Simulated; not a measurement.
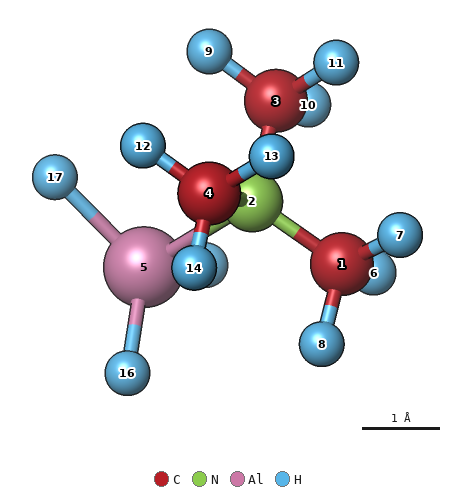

Figure 1. The structure (ball-and-stick view, seen at a tilt; atoms are numbered from 1 in the order of the input). Sticks mark near contacts.

**Energy and gradient calculation, with input and output: C$_{3}$H$_{12}$AlN**

C$_{3}$H$_{12}$AlN, SMILES C[N+](C)(C)[AlH3-], computed with CCSDT(Q)/B/MINI, RHF.

The atoms were displaced at random from an optimised geometry. Figures and captions count atoms from 1; the log counts them from 0 in places.

The input:
```yaml
crystal:
  periodic: [false, false, false]
  atoms:
    - {symbol: C, position_ang: [-0.403147, 0.346414, -1.377730]}
    - {symbol: N, position_ang: [0.071451, -0.052170, -0.094220]}
    - {symbol: C, position_ang: [1.321836, 0.620995, 0.193106]}
    - {symbol: C, position_ang: [0.232227, -1.533833, -0.001878]}
    - {symbol: Al, position_ang: [-1.306188, 0.567455, 1.315281]}
    - {symbol: H, position_ang: [-0.553915, 1.427556, -1.459739]}
    - {symbol: H, position_ang: [0.260780, -0.000557, -2.162871]}
    - {symbol: H, position_ang: [-1.404638, -0.179052, -1.585064]}
    - {symbol: H, position_ang: [1.706847, 0.337575, 1.159701]}
    - {symbol: H, position_ang: [1.230841, 1.714179, 0.123666]}
    - {symbol: H, position_ang: [2.098724, 0.335415, -0.565682]}
    - {symbol: H, position_ang: [0.588347, -1.745573, 0.982014]}
    - {symbol: H, position_ang: [1.007005, -1.838052, -0.799052]}
    - {symbol: H, position_ang: [-0.688081, -1.982892, -0.229326]}
    - {symbol: H, position_ang: [-1.277651, 2.130111, 1.042376]}
    - {symbol: H, position_ang: [-2.564666, -0.277601, 0.854324]}
    - {symbol: H, position_ang: [-0.470443, 0.068872, 2.657163]}
basis:
  gaussian:
    orbitals: MINI.json
correlation:
  method: ccsdt_q_b
accuracy: high
output: {forces: true, orbitals: {seedname: orbitals}}
```

Command:
```bash
dft run job.yaml --threads 1 --pin off --max-ram 3480MiB --events-out events.jsonl --progress --plain --runs-dir runs
```

What the program printed:
```
Functional definition: HF
  name "HF"
  exchange = exact_x
  correlation = 0
975 factors; integrals over basis functions are off by at most 5.6e-9 eV
mean field evaluation 1: about -11267.1126 eV, gradient 1.8e1 eV
mean field evaluation 2: about -11267.4692 eV, gradient 1.8e1 eV
mean field evaluation 4: about -11268.7837 eV, gradient 1.6e0 eV
mean field evaluation 8: about -11268.7955 eV, gradient 1.9e-2 eV
mean field evaluation 16: about -11268.3097 eV, gradient 6.6e0 eV
mean field -11268.79546960 eV, -414.1205952438 hartree, gradient 8.1e-9 eV, S^2 0.000000; 0 other end points of the search recorded, 0 dependent functions left out
9 core orbitals not correlated: weight in the atoms' cores, before any rotation towards them, 1.000 or more for the frozen orbitals, at most 0.000 for the correlated occupied ones
reference -11268.79546960 eV, -414.1205952438 hartree; 16, 16 occupied and 16, 16 virtual orbitals, 975 factors
second order -6.47224532 eV of doubles, -0.00000000 eV of singles
cycle   1  -7.66238004 eV  change    -1.2e0 eV  update   9.3e-2
cycle   2  -8.29213586 eV  change   -6.3e-1 eV  update   3.5e-2
cycle   3  -8.37621163 eV  change   -8.4e-2 eV  update   1.0e-2
cycle   4  -8.38278328 eV  change   -6.6e-3 eV  update   2.6e-3
cycle   5  -8.38381779 eV  change   -1.0e-3 eV  update   7.7e-4
cycle   6  -8.38383529 eV  change   -1.7e-5 eV  update   2.4e-4
cycle   7  -8.38376329 eV  change    7.2e-5 eV  update   6.3e-5
cycle   8  -8.38376410 eV  change   -8.1e-7 eV  update   2.3e-5
cycle   9  -8.38376450 eV  change   -4.0e-7 eV  update   6.8e-6
cycle  10  -8.38376051 eV  change    4.0e-6 eV  update   2.4e-6
cycle  11  -8.38375928 eV  change    1.2e-6 eV  update   8.8e-7
cycle  12  -8.38375973 eV  change   -4.5e-7 eV  update   2.5e-7
cycle  13  -8.38375991 eV  change   -1.8e-7 eV  update   1.0e-7
cycle  14  -8.38376007 eV  change   -1.5e-7 eV  update   4.2e-8
cycle  15  -8.38376010 eV  change   -3.5e-8 eV  update   2.2e-8
cycle  16  -8.38376010 eV  change    6.9e-9 eV  update   1.6e-8
cycle  17  -8.38376010 eV  change   -3.8e-9 eV  update   4.7e-9
cycle  18  -8.38376010 eV  change   -1.2e-9 eV  update   1.8e-9
perturbative correction -0.00991209 eV, -0.0003642626 hartree
the calculation of the forces begins
Total energy: -11277.18914179 eV, -414.4290570074 hartree
Atom 0 at    -0.403147     0.346414    -1.377730 Å, force    -2.529973    -1.192771    -0.748461 eV/Å
Atom 1 at     0.071451    -0.052170    -0.094220 Å, force    -2.679318    -0.057259     4.464754 eV/Å
Atom 2 at     1.321836     0.620995     0.193106 Å, force     0.314500    -0.460650    -1.710665 eV/Å
Atom 3 at     0.232227    -1.533833    -0.001878 Å, force     3.161246     3.192320    -2.674305 eV/Å
Atom 4 at    -1.306188     0.567455     1.315281 Å, force     1.283659    -0.656708     0.131186 eV/Å
Atom 5 at    -0.553915     1.427556    -1.459739 Å, force    -0.571929     4.123458    -0.243444 eV/Å
Atom 6 at     0.260780    -0.000557    -2.162871 Å, force     3.127025    -1.323884    -3.656449 eV/Å
Atom 7 at    -1.404638    -0.179052    -1.585064 Å, force    -1.813141    -0.646865    -0.381484 eV/Å
Atom 8 at     1.706847     0.337575     1.159701 Å, force     1.673432    -1.137291     4.590344 eV/Å
Atom 9 at     1.230841     1.714179     0.123666 Å, force    -0.542216     3.950726     0.001972 eV/Å
Atom 10 at     2.098724     0.335415    -0.565682 Å, force     2.282356    -0.859934    -2.166445 eV/Å
Atom 11 at     0.588347    -1.745573     0.982014 Å, force     1.744411    -1.497111     5.139011 eV/Å
Atom 12 at     1.007005    -1.838052    -0.799052 Å, force     1.427561    -0.834330    -1.287810 eV/Å
Atom 13 at    -0.688081    -1.982892    -0.229326 Å, force    -5.871104    -3.043567    -1.179326 eV/Å
Atom 14 at    -1.277651     2.130111     1.042376 Å, force    -0.006297     1.528698    -0.340651 eV/Å
Atom 15 at    -2.564666    -0.277601     0.854324 Å, force    -1.261773    -0.849899    -0.486647 eV/Å
Atom 16 at    -0.470443     0.068872     2.657163 Å, force     0.261561    -0.234934     0.548420 eV/Å
Dipole moment:     0.752253    -0.345092    -0.828332 e Å
```

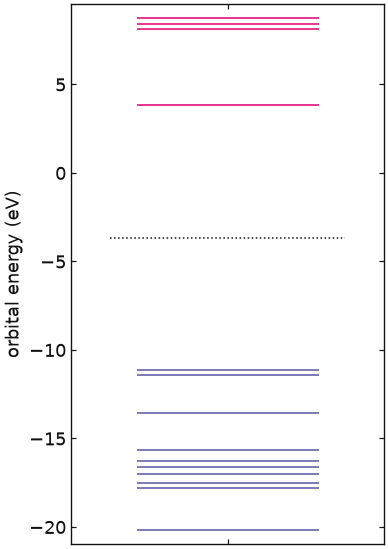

Figure 2. Orbital energies near the frontier (SCF reference); the dotted line parts filled from empty levels, and levels within 0.02 eV of each other stand side by side. Highest filled −11.14 eV, lowest empty 3.82 eV, 14.96 eV apart.

Key numbers:

```json
{"quantity": "outcome", "value": "converged"}
{"quantity": "total energy", "value": "−414.429057 hartree"}
{"quantity": "SCF energy", "value": "−414.120595 hartree"}
{"quantity": "MP2 energy", "value": "−414.358446 hartree"}
{"quantity": "correlation energy", "value": "−0.308462 hartree"}
{"quantity": "basis functions", "value": "41"}
{"quantity": "largest force", "value": "6.717 eV/Å"}
{"quantity": "T1 diagnostic", "value": "0.006"}
{"quantity": "SCF solution under orbital rotations", "value": "stable"}
{"quantity": "HOMO of the SCF reference", "value": "−11.14 eV"}
{"quantity": "LUMO of the SCF reference", "value": "3.82 eV"}
{"quantity": "hardware", "value": "1 thread of Intel Xeon (Sapphire Rapids), 16 GiB of memory available, shared host"}
{"quantity": "wall time", "value": "9.6 min"}
{"quantity": "peak memory", "value": "2.3 GiB"}
```
